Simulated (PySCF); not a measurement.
## Excited-state calculation, with input and output: C₄H₇FO

C₄H₇FO, SMILES C=CCOCF, computed with TDA PBE0/def2-SVPD, vertical, gas phase, core orbitals frozen in the response (PySCF 2.14.0).

The geometry comes from this level: GFN2-xTB. It belongs to a series of runs on one base structure; here: PBE0/def2-SVPD; 25 states, TDA; aux def2-universal-jkfit.

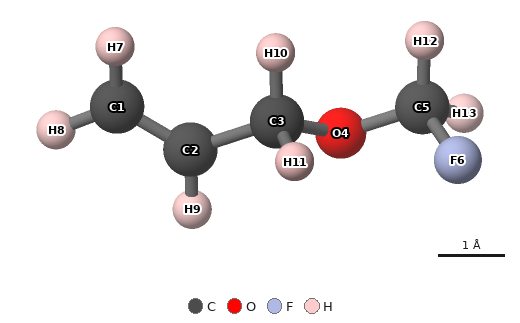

*The structure (ball-and-stick view, seen at a tilt; atoms are numbered from 1 in the order of the input).*

Results in brief

```tsv
quantity	value
outcome	converged
total energy	−331.072982 hartree
HOMO	−7.84 eV
LUMO	−0.03 eV
dipole moment	1.63 D
mean polarisability	56.39 a.u.
lowest singlet excitation	7.23 eV
hardware	1 CPU thread, shared host
wall time	15 s
peak memory	0.7 GiB
```

Remarks

Settings chosen away from the usual ones: PBE0/def2-SVPD; 25 states, TDA; aux def2-universal-jkfit.

Input
```
{"job": {"kind": "uv", "xc": "PBE0", "basis": "def2-SVPD", "nstates": 25, "ntriplets": 2, "tda": true, "scf": {"aux": "def2-universal-jkfit"}}, "charge": 0, "multiplicity": 1}
C     -2.426938    -0.054027    -0.436119
C     -1.241991    -0.619911    -0.314927
C     -0.107129    -0.035334     0.462772
O      1.092331    -0.191585    -0.296256
C      2.198550     0.342946     0.283782
F      2.563071    -0.351019     1.421657
H     -2.655588     0.893765     0.023317
H     -3.222124    -0.519725    -0.991085
H     -1.016261    -1.566453    -0.783532
H     -0.278313     1.030093     0.673417
H     -0.000084    -0.567417     1.420443
H      2.060221     1.388305     0.612706
H      3.029867     0.250847    -0.422925
```

The first line tells a small driver script what to run in PySCF; the rest is the geometry in Å.

Launched with:
```bash
OMP_NUM_THREADS=1 python <driver script> task.json out
```

What the program printed
```
final grid: 105248 points
cycle   1  E = -330.9947027241  dE =  6.617e-01  |g| = 6.425e-01  |ddm| = 5.025e+00
cycle   2  E = -330.9291002990  dE =  6.560e-02  |g| = 8.976e-01  |ddm| = 1.565e+00
cycle   3  E = -331.0721186894  dE = -1.430e-01  |g| = 6.404e-02  |ddm| = 8.503e-01
cycle   4  E = -331.0727505679  dE = -6.319e-04  |g| = 3.113e-02  |ddm| = 1.245e-01
cycle   5  E = -331.0729648967  dE = -2.143e-04  |g| = 9.266e-03  |ddm| = 5.183e-02
cycle   6  E = -331.0729801870  dE = -1.529e-05  |g| = 3.159e-03  |ddm| = 1.229e-02
cycle   7  E = -331.0729824162  dE = -2.229e-06  |g| = 3.596e-04  |ddm| = 4.005e-03
cycle   8  E = -331.0729824363  dE = -2.005e-08  |g| = 2.166e-04  |ddm| = 6.509e-04
cycle   9  E = -331.0729824468  dE = -1.053e-08  |g| = 4.855e-05  |ddm| = 2.901e-04
cycle  10  E = -331.0729824473  dE = -5.416e-10  |g| = 1.009e-05  |ddm| = 7.998e-05
converged SCF energy = -331.0729824473

Static polarisability (au): isotropic 56.395, principal 45.372 49.744 74.068

Singlet excitations
state   eV       nm        f      main configurations
  1   7.2318    171.4   0.06310   H-1->L 0.57, H->L 0.39
  2   7.5428    164.4   0.02166   H->L+1 0.79, H->L+2 0.17
  3   7.9592    155.8   0.02089   H->L+2 0.45, H->L+3 0.29, H->L+1 0.10
  4   7.9793    155.4   0.08198   H-2->L 0.39, H-3->L 0.21, H-1->L 0.14
  5   8.1396    152.3   0.14320   H->L+3 0.28, H-3->L 0.26, H->L 0.18
  6   8.1873    151.4   0.14574   H->L+3 0.34, H-1->L+1 0.15, H->L+2 0.13
  7   8.4256    147.2   0.03908   H-1->L+1 0.72
  8   8.5716    144.6   0.01824   H->L+4 0.81
  9   8.6539    143.3   0.12363   H-2->L 0.35, H-3->L 0.25, H->L 0.10
 10   8.7943    141.0   0.10855   H->L+5 0.70
 11   8.9125    139.1   0.01307   H-1->L+2 0.72, H->L+5 0.09
 12   9.0063    137.7   0.02151   H-1->L+3 0.80
 13   9.1579    135.4   0.04334   H-2->L+1 0.74, H-2->L+2 0.09
 14   9.2531    134.0   0.00670   H-1->L+4 0.77
 15   9.3583    132.5   0.00699   H->L+7 0.58, H-1->L+5 0.19
 16   9.4496    131.2   0.01127   H->L+6 0.73, H-1->L+3 0.08
 17   9.5527    129.8   0.00126   H-4->L 0.56, H-6->L 0.28
 18   9.5669    129.6   0.00975   H-1->L+5 0.53, H->L+7 0.21, H-1->L+4 0.09
 19   9.6671    128.3   0.01697   H-2->L+2 0.48, H-3->L+1 0.30
 20   9.7985    126.5   0.04679   H-2->L+3 0.53, H-2->L+4 0.22
 21   9.8640    125.7   0.01413   H-3->L+1 0.33, H-2->L+2 0.14, H-2->L+3 0.13
 22   9.8872    125.4   0.00062   H->L+8 0.51, H-3->L+1 0.11, H-2->L+2 0.09
 23   9.9302    124.9   0.00229   H-6->L 0.23, H-5->L 0.19, H-2->L+4 0.15
 24   9.9916    124.1   0.06390   H->L+9 0.26, H->L+8 0.14, H-3->L+1 0.13
 25   9.9944    124.1   0.00961   H->L+9 0.37, H-2->L+4 0.23, H-2->L+3 0.11

Triplet excitations (Tamm-Dancoff, eV): 4.4392 7.1479
```

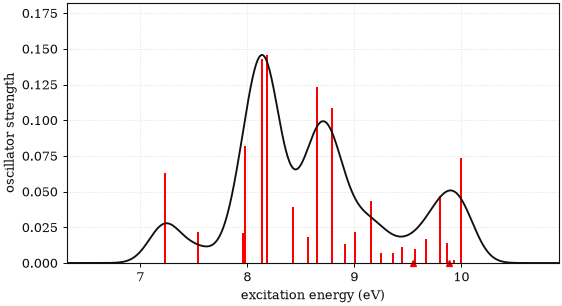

*Computed excitations as sticks (degenerate states added up, dark ones marked on the axis), with a Gaussian envelope of 0.35 eV full width at half maximum, scaled to the tallest.*

Of the 25 states the lowest lies at 7.23 eV (f = 0.063); the strongest line is at 8.19 eV, or 151 nm (f = 0.146).

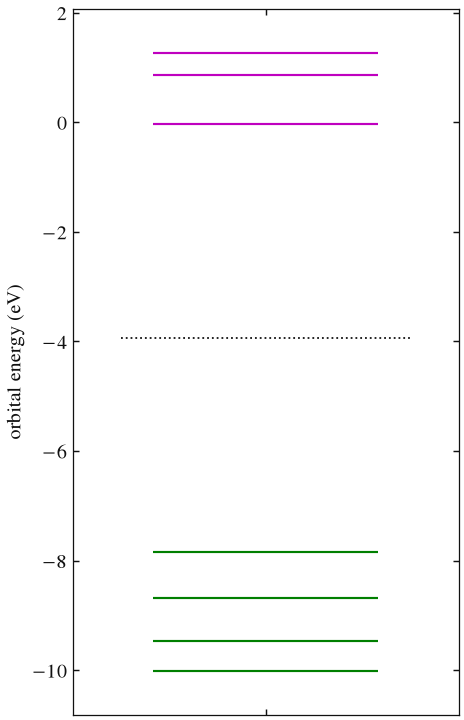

*Orbital energies near the frontier; the dotted line parts filled from empty levels, and levels within 0.02 eV of each other stand side by side.*

Highest filled −7.84 eV, lowest empty −0.03 eV, 7.81 eV apart.

Hardware: one thread of Intel Xeon 6975P-C. The machine was shared with other jobs.
